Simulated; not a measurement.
## Tc of ZrB2 (P6/mmm) from its phonons

What Tc do the phonons of ZrB2 (P6/mmm) give, and how does it depend on μ*? The cell shown first is a relaxed one, from steps not shown here.

Method: DFT PBE, scalar-relativistic, plane waves, PAW.

**1. The cell after earlier relaxation steps**

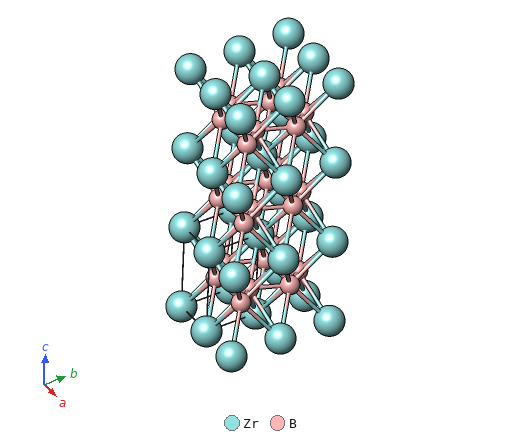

The cell as given, slightly off an axis (zirconium light teal, boron pink). 2×2×3 cells are drawn. Some periodic images of atoms are drawn too.

Coordinates:

```cif
data_structure
_symmetry_space_group_name_H-M 'P6/mmm'
_symmetry_Int_Tables_number 191
_cell_length_a 3.1716
_cell_length_b 3.1716
_cell_length_c 3.5420
_cell_angle_alpha 90.000
_cell_angle_beta 90.000
_cell_angle_gamma 120.000
_cell_volume 30.86
loop_
_atom_site_label
_atom_site_type_symbol
_atom_site_symmetry_multiplicity
_atom_site_Wyckoff_symbol
_atom_site_fract_x
_atom_site_fract_y
_atom_site_fract_z
_atom_site_occupancy
Zr1 Zr 1 a 0.00000 0.00000 0.00000 1
B1 B 2 d 0.33333 0.66667 0.50000 1
```

**2. Resistivity: q 3×3×2, k 9×9×6, scattering 12×12×12**

The run that gives the couplings also evaluates McMillan's and Allen and Dynes's formulas and, where asked, the Eliashberg equations, over a range of μ*.

File input.yaml:

```yaml
crystal:
  lattice:
    - [3.1715708854, 0.0, 0.0]
    - [-1.5857854427, 2.7466609567, 0.0]
    - [0.0, 0.0, 3.5420140007]
  atoms:
    - { symbol: Zr, position: [0.0, 0.0, 0.0] }
    - { symbol: B, position: [0.3333333333, 0.6666666667, 0.5] }
    - { symbol: B, position: [0.6666666667, 0.3333333333, 0.5] }
kpoints:
  mp_grid: { grid: [9, 9, 6] }
hamiltonian:
  xc: pbe
scf:
  occupations: { method: methfessel_paxton, width: 0.2 }
output:
  eigenvalues: true
phonons:
  method: dfpt
  qmesh: [3, 3, 2]
  temperatures: { t_max: 1000, t_step: 50 }
  qpath:
    path:
      - [[0.0, 0.0, 0.0], [0.5, 0.0, 0.0], [0.33333333, 0.33333333, 0.0], [0.0, 0.0, 0.0], [0.0, 0.0, 0.5], [0.5, 0.0, 0.5], [0.33333333, 0.33333333, 0.5], [0.0, 0.0, 0.5]]
      - [[0.5, 0.0, 0.5], [0.5, 0.0, 0.0]]
      - [[0.33333333, 0.33333333, 0.5], [0.33333333, 0.33333333, 0.0]]
    npoints: 10
  electrical_resistivity:
    mesh: [12, 12, 12]
    temperatures: [20.0, 50.0, 77.0, 100.0, 150.0, 200.0, 300.0, 400.0, 600.0, 800.0]
  superconductivity: { mesh: [12, 12, 12] }
```

Command:

```bash
dft run input.yaml --threads 4 --pin off --max-ram 10240MiB --backend cpu --events-out ev --progress --plain --runs-dir out
```

Numbers of over 12 decimals in the logs are rounded to 6 here.

Output:

```text
Warning: phonons: the dynamical matrix that this run interpolates holds no multipole term above the dipole-dipole one, and a site of this crystal is no centre of inversion, so its interpolated transverse optical and acoustic branches and sound speeds can stay off near Gamma, and the density of states and the thermodynamics with them. What a run solves at a wave vector of phonons.qpoints, Gamma apart, where the deck admits one, is free of this, and under fd what a larger phonons.supercell samples
Engine: dft, aarch64-unknown-linux-gnu
Pseudopotentials: kind: paw
Pseudopotential: Zr, paw, valence charge 12, recommended cutoff 420 eV (normal), Zr.paw
Pseudopotential: B, paw, valence charge 3, recommended cutoff 420 eV (normal), B.paw
Functional definition: PBE
  parameter kappa = 0.804
  parameter beta = 0.066725
  exchange = pbe_x(kappa = kappa, mu = beta*pi^2/3)
  correlation = pbe_c(beta = beta)
Crystal: 3 atoms, lattice volume = 30.855 Å³
Basis set: ecut = 420 eV, 575 PW (Γ), exchange–correlation on 48×48×48 points (8 copies of the dense FFT grid, shifted against one another)
Bands: 13, of which v1, the nominal top of the filled ones, is band 9 counted from 1 (8 counted from 0)
Symmetry: 24 space group operations
k-points: 48 of 486
Non-local potential: Zr, projectors of the file, l = 0: 3, l = 1: 2, l = 2: 2, l = 3: 2
Non-local potential: B, projectors of the file, l = 0: 2, l = 1: 2, l = 2: 1
PAW form: soft (Blöchl's): semilocal exchange-correlation on the pseudo side does not see the compensation charge
PAW one-centre angular grid: Zr, 590 points (default); XC on 64 Gauss nodes
PAW one-centre angular grid: B, 110 points (default); XC on 64 Gauss nodes
Initial density: superposition of atomic densities (neutral atoms: chi_scale 0, normalization atom), corrected by the library's trained network
Initial wavefunctions: pseudopotential atomic-orbital guess
Functional: x = pbe(κ = 0.804, μ = 0.219515), c = pbe(β = 0.066725)
SCF iter   1: F=—  HF=-4498.713164 eV  |F-HF|=—  |Δ(HF+E_count)|=         —  Δρ=1.52e-3  dr2=7.32e-4  ethr=1.77e-3  ⟨swp⟩=4.9  Hψ=3040  notcnv=0
preconditioner: auto → none  [insulator: Δε(μ)=0.167 eV  Ē_g=8.816 eV  σ=0.200 eV  W_gap=0.64  n_scr=8 (ndim 8)  ℏωp=21.1 eV  f_vac=0.000  D(μ)=0.47/eV (n_scr^D=0)  ε∞_Penn≈6.8]
SCF iter   2: F=—  HF=-4498.712944 eV  |F-HF|=—  |Δ(HF+E_count)|=   2.19e-4  S|Δr|=    0.00e0  Δρ=6.41e-4  dr2=8.26e-5  ethr=4.07e-6  ⟨swp⟩=2.2  Hψ=1366  notcnv=0
SCF iter   3: F=—  HF=-4498.712970 eV  |F-HF|=—  |Δ(HF+E_count)|=   2.54e-5  S|Δr|=    0.00e0  Δρ=1.51e-4  dr2=2.15e-6  ethr=4.59e-7  ⟨swp⟩=2.1  Hψ=930  notcnv=0
SCF iter   4: F=—  HF=-4498.712972 eV  |F-HF|=—  |Δ(HF+E_count)|=   2.30e-6  S|Δr|=    0.00e0  Δρ=5.77e-5  dr2=2.40e-7  ethr=1.19e-8  ⟨swp⟩=2.8  Hψ=1053  notcnv=0
SCF iter   5: F=—  HF=-4498.712973 eV  |F-HF|=—  |Δ(HF+E_count)|=   5.53e-7  S|Δr|=    0.00e0  Δρ=3.91e-6  dr2=3.63e-9  ethr=1.33e-9  ⟨swp⟩=2.0  Hψ=999  notcnv=0
SCF iter   6: F=—  HF=-4498.712973 eV  |F-HF|=—  |Δ(HF+E_count)|=   1.30e-9  S|Δr|=    0.00e0  Δρ=7.92e-7  dr2=1.03e-10  ethr=2.02e-11  ⟨swp⟩=2.0  Hψ=1060  notcnv=0
SCF iter   7: F=-4498.712973 eV  HF=-4498.712973 eV  |F-HF|=9.09e-13  |Δ(HF+E_count)|=  3.18e-11  S|Δr|=    0.00e0  Δρ=1.19e-7  dr2=1.52e-12  ethr=1.00e-12  ⟨swp⟩=5.1  Hψ=2482  notcnv=0
SCF 1 converged in 7 iterations: F = -4498.712973 eV  dr2 = 1.52e-12
  greatest PAW one-centre occupation: 0.996 electrons in one spin orbital (limit 2), on the Zr atom at site 0 (counted from 0), in its partial waves of l = 0
Initial density: read from a saved state, or passed on in memory by an earlier SCF of this step, an earlier step, the calling program or the single point that the run made first
iter 1 solved again at ethr=5.96e-8 eV; its pass at ethr=3.10e-3 eV (dr2=1.07e-5 eV) is discarded
SCF iter   1: F=—  HF=-4498.712972 eV  |F-HF|=—  |Δ(HF+E_count)|=         —  Δρ=8.46e-7  dr2=1.14e-10  ethr=5.96e-8  ⟨swp⟩=3.0  Hψ=4940  notcnv=0
eigensolver tolerance schedule: the retry pair's looser diagonalisation over-reported the residual by 93809.61 of it (diagonalisation noise at an unbounded share of the residual, at the tolerance the schedule requests for it); recorded, not acted on — ethr = c·dr2/N_el stays at c = 1.0e-1
preconditioner: auto → none  [insulator: Δε(μ)=0.165 eV  Ē_g=8.825 eV  σ=0.200 eV  W_gap=0.64  n_scr=8 (ndim 8)  ℏωp=21.1 eV  f_vac=0.000  D(μ)=0.47/eV (n_scr^D=0)  ε∞_Penn≈6.7]
SCF iter   2: F=—  HF=-4498.712973 eV  |F-HF|=—  |Δ(HF+E_count)|=   4.27e-7  S|Δr|=    0.00e0  Δρ=4.92e-7  dr2=6.29e-11  ethr=1.00e-12  ⟨swp⟩=2.9  Hψ=1409  notcnv=0
SCF iter   3: F=—  HF=-4498.712973 eV  |F-HF|=—  |Δ(HF+E_count)|=  1.64e-11  S|Δr|=    0.00e0  Δρ=2.71e-7  dr2=1.75e-11  ethr=1.00e-12  ⟨swp⟩=1.0  Hψ=624  notcnv=0
SCF iter   4: F=-4498.712973 eV  HF=-4498.712973 eV  |F-HF|=9.09e-13  |Δ(HF+E_count)|=  7.28e-12  S|Δr|=    0.00e0  Δρ=7.97e-8  dr2=1.26e-12  ethr=1.00e-12  ⟨swp⟩=2.1  Hψ=1300  notcnv=0
SCF 2 converged in 4 iterations: F = -4498.712973 eV  dr2 = 1.26e-12
phonons: the bands overlap, so this run is a metal and interpolates without the dipole-dipole term. If the crystal is really an insulator or semiconductor, its LO-TO splitting is missing
NSCF: frozen V_eff on 48 k-points
NSCF: frozen V_eff on 100 k-points
DFPT response loops at q = (0, 0, 0) (fractional): preconditioner auto → Kerker (q_TF=auto, 2.494 Å⁻¹) (partly filled bands, converged f_vac=0.000); β = 1.00, the filter's whole step (`scf.mixing.beta` (0.50) is not read by the response loops under this deck's `scf.mixing.preconditioner`; to damp them name `kerker` or `kerker_dos`, under which they read `scf.mixing.beta`, and type it under 1.00, their step now; both keys bind the ground state too); Broyden in place of MSR1
NSCF: frozen V_eff on 200 k-points
DFPT response loops at q = (0, 0, -0.5) (fractional): mixed as the last ones told, above
NSCF: frozen V_eff on 360 k-points
DFPT response loops at q = (0, 0.333333, 0) (fractional): mixed as the last ones told, above
NSCF: frozen V_eff on 360 k-points
DFPT response loops at q = (0, 0.333333, -0.5) (fractional): mixed as the last ones told, above
NSCF: frozen V_eff on 360 k-points
DFPT response loops at q = (0.333333, 0.333333, 0) (fractional): mixed as the last ones told, above
NSCF: frozen V_eff on 360 k-points
DFPT response loops at q = (0.333333, 0.333333, -0.5) (fractional): mixed as the last ones told, above
SCF iter   1: F=—  HF=-4498.713164 eV  |F-HF|=—  |Δ(HF+E_count)|=         —  Δρ=1.52e-3  dr2=7.32e-4  ethr=1.77e-3  ⟨swp⟩=4.9  Hψ=3040  notcnv=0
[...]
200.00      2.6432e0              no      2.5247e0      2.5247e0      2.8803e0        2.9003e0          2.6127e0
    300.00      5.5200e0              no      5.2717e0      5.2717e0      6.0167e0        5.8003e0          5.4369e0
    400.00      8.5364e0              no      8.1469e0      8.1469e0      9.3153e0        8.8138e0          8.3949e0
    600.00      1.4392e1              no      1.3677e1      1.3677e1      1.5821e1        1.4796e1          1.4130e1
    800.00      2.0021e1              no      1.8918e1      1.8918e1      2.2228e1        2.0765e1          1.9627e1
  mean free path at 20 K (of a tensor a third of its trace): 1949280 nm by what each carries, 1357741 by the Fermi surface alone
  Hall coefficient in a weak field at 20 K (a third of the trace): -1.545e-9 m³/C (as a tensor it moves by 36.8 % between the two finest meshes); by each state's relaxation time: -2.788e-9 m³/C; by a constant relaxation time: -2.068e-9 m³/C
  mean free path at 50 K (of a tensor a third of its trace): 11650 nm by what each carries, 9318 by the Fermi surface alone
  Hall coefficient in a weak field at 50 K (a third of the trace): -2.576e-9 m³/C (as a tensor it moves by 13.0 % between the two finest meshes); by each state's relaxation time: -2.698e-9 m³/C; by a constant relaxation time: -2.063e-9 m³/C
  mean free path at 77 K (of a tensor a third of its trace): 1581 nm by what each carries, 1284 by the Fermi surface alone
  Hall coefficient in a weak field at 77 K (a third of the trace): -2.475e-9 m³/C (as a tensor it moves by 8.5 % between the two finest meshes); by each state's relaxation time: -2.491e-9 m³/C; by a constant relaxation time: -2.061e-9 m³/C
  mean free path at 100 K (of a tensor a third of its trace): 619 nm by what each carries, 517 by the Fermi surface alone
  Hall coefficient in a weak field at 100 K (a third of the trace): -2.394e-9 m³/C (as a tensor it moves by 6.9 % between the two finest meshes); by each state's relaxation time: -2.353e-9 m³/C; by a constant relaxation time: -2.061e-9 m³/C
  mean free path at 150 K (of a tensor a third of its trace): 201 nm by what each carries, 177 by the Fermi surface alone
  Hall coefficient in a weak field at 150 K (a third of the trace): -2.264e-9 m³/C (as a tensor it moves by 5.5 % between the two finest meshes); by each state's relaxation time: -2.169e-9 m³/C; by a constant relaxation time: -2.063e-9 m³/C
  mean free path at 200 K (of a tensor a third of its trace): 105 nm by what each carries, 95.3 by the Fermi surface alone
  Hall coefficient in a weak field at 200 K (a third of the trace): -2.186e-9 m³/C (as a tensor it moves by 5.1 % between the two finest meshes); by each state's relaxation time: -2.079e-9 m³/C; by a constant relaxation time: -2.066e-9 m³/C
  mean free path at 300 K (of a tensor a third of its trace): 48.9 nm by what each carries, 45.6 by the Fermi surface alone
  Hall coefficient in a weak field at 300 K (a third of the trace): -2.096e-9 m³/C (as a tensor it moves by 5.2 % between the two finest meshes); by each state's relaxation time: -1.985e-9 m³/C; by a constant relaxation time: -2.071e-9 m³/C
  mean free path at 400 K (of a tensor a third of its trace): 31.2 nm by what each carries, 29.5 by the Fermi surface alone
  Hall coefficient in a weak field at 400 K (a third of the trace): -2.056e-9 m³/C (as a tensor it moves by 5.7 % between the two finest meshes); by each state's relaxation time: -1.946e-9 m³/C; by a constant relaxation time: -2.075e-9 m³/C
  mean free path at 600 K (of a tensor a third of its trace): 18.4 nm by what each carries, 17.5 by the Fermi surface alone
  Hall coefficient in a weak field at 600 K (a third of the trace): -2.045e-9 m³/C (as a tensor it moves by 7.0 % between the two finest meshes); by each state's relaxation time: -1.930e-9 m³/C; by a constant relaxation time: -2.070e-9 m³/C
  mean free path at 800 K (of a tensor a third of its trace): 13.2 nm by what each carries, 12.6 by the Fermi surface alone
  Hall coefficient in a weak field at 800 K (a third of the trace): -2.040e-9 m³/C (as a tensor it moves by 8.1 % between the two finest meshes); by each state's relaxation time: -1.916e-9 m³/C; by a constant relaxation time: -2.038e-9 m³/C
  the resistivity times a path that all electrons share, by the Fermi surface of the deck's mesh alone (a third of the trace): 2.509e-15 Ω·m²
  not converged in the mesh (λ; λ_tr; the resistivity at 20 K by 95.51 %; the resistivity at 50 K by 42.75 %; the resistivity at 77 K by 28.41 %; the resistivity at 100 K by 23.96 %; the resistivity at 150 K by 19.55 %; the resistivity at 200 K by 17.36 %; the resistivity at 300 K by 14.86 %; the resistivity at 400 K by 13.45 %; the resistivity at 600 K by 11.76 %; the resistivity at 800 K by 10.51 %): between neighb [...]
  vibrations of 18 cells: unjudged by the run; compare a larger repeat
  the changes of the potential over all sites missed a rigid shift's by 0.00 % (the site terms' by 0.00 %)
  between the force constants' wavevectors the phonons are obtained by Fourier interpolation alone: along a vector of fewer than three repeats the shortest translation of the supercell is 7.084 Å, and under 7.500 Å the phonon self-energy is left out by default: enlarge phonons.supercell (under dfpt, phonons.qmesh)
--- Superconductivity: potentials and phonons of a 3×3×2 supercell ---
           mesh         λ    ħω_log (meV)  μ* declared at (meV)
       12×12×12    0.1113          43.918               55.442
          6×6×6    0.1094          46.382               57.227
          3×3×3    0.1241          48.964               63.779
  λ by the species' shares of the modes' patterns: Zr 0.0574, B 0.0539
  with the Fermi level up to 95.6 meV (the hardest mode) off, states and modes as they are: density of states 0.1164 to 0.1449 /eV of one spin and cell, λ 0.0941 to 0.1240
  transition temperature on the deck's mesh (K), isotropic and anisotropic, restricted to the Fermi surface (FSR) and over the full bandwidth (FBW), and the last with the density of states resolved in a narrower window:
        μ*   McMillan   Allen–Dynes      iso. FSR      iso. FBW    aniso. FSR    aniso. FBW  narrow window
      0.08      0.000         0.000    none_found    none_found    none_found    none_found     none_found
      0.10      0.000         0.000    none_found    none_found    none_found    none_found     none_found
      0.12          -             -    none_found    none_found    none_found    none_found     none_found
      0.13          -             -    none_found    none_found    none_found    none_found     none_found
      0.14          -             -    none_found    none_found    none_found    none_found     none_found
      0.16          -             -    none_found    none_found    none_found    none_found     none_found
      0.20          -             -    none_found    none_found    none_found    none_found     none_found
  none_found: no transition down to 0.1 K
  isotope coefficients −∂ln Tc/∂ln M under μ* = 0.13, the force constants as they are, of the isotropic transitions restricted to the Fermi surface and over the full bandwidth: Zr - and -, B - and -
  converged in the mesh: between neighbouring meshes, the two finest first, λ moves by 1.71 % and 13.46 % and the anisotropic transition temperature over the full bandwidth at μ* = 0.13 by nothing (neither mesh has one) and nothing (neither mesh has one); converged means that the two finest part by at most 2.00 % and 5.00 %
  vibrations of 18 cells: unjudged by the run; compare a larger repeat
  the changes of the potential over all sites missed a rigid shift's by 0.00 % (the site terms' by 0.00 %)
  between the force constants' wavevectors the phonons are obtained by Fourier interpolation alone: along a vector of fewer than three repeats the shortest translation of the supercell is 7.084 Å, and under 7.500 Å the phonon self-energy is left out by default: enlarge phonons.supercell (under dfpt, phonons.qmesh)
[key lines of the parts left out:]
SCF converged after 7 iterations
Free energy (F): -4498.712973 eV
Fermi energy:    15.779962 eV
```

Run time: 46 s. Hardware: 4 threads of Arm Neoverse V2, shared host; peak memory 0.6 GiB; 2.8 min of CPU time.

The column dr2 measures how far the density is from self-consistency, as an energy; F and HF (Harris–Foulkes) agree once it is small.

This step gave:

```yaml
volume_per_atom: 10.29 Å³
metallic_on_mesh: yes
gap_on_the_k_mesh: 0 eV
zero_point_energy: 0.2660 eV/cell
share_of_imaginary_modes_in_the_plain_interpolation_between_solved_wavevectors: 0
highest_frequency_solved_or_plainly_interpolated: 770.8 cm⁻¹
debye_temperature_second_moment: 959 K
resistivity_at_300_k: 5.52 μΩ cm, mean of the axes
coupling_constant_lambda: 0.1113
density_of_states_at_the_fermi_level: 0.1333 states/eV a spin and cell
log_mean_phonon_energy_omega_log: 43.92 meV
transport_coupling_constant_lambda_tr: 0.1132, 0.1132, 0.125 (xx, yy, zz)
drude_plasma_energy: 4.189, 4.189, 4.192 eV (xx, yy, zz)
resistivity_times_mean_free_path: 25.15, 25.15, 24.97 × 10⁻¹⁶ Ω m² (xx, yy, zz)
second_moment_phonon_energy_omega: 55.44 meV
```

An empty cell: under 1 mK by a formula, or no transition down to the floor of the Eliashberg search. Transition temperatures:

```csv
μ*,McMillan Tc (K),Allen–Dynes Tc (K)
0.08,-,-
0.1,-,-
0.12,-,-
0.13,-,-
0.14,-,-
0.16,-,-
0.2,-,-
```

[end of part 1 of 2]

[Logs are printed without paths, hosts, clocks, repeated set-up lines and the standing remarks that a program may print on its own settings, such as how far it seeks lower states.]

[Hosts, paths, dates, database ids (printed as entryN), source tags and the programs' standing remarks are cut or masked in the printed files.]
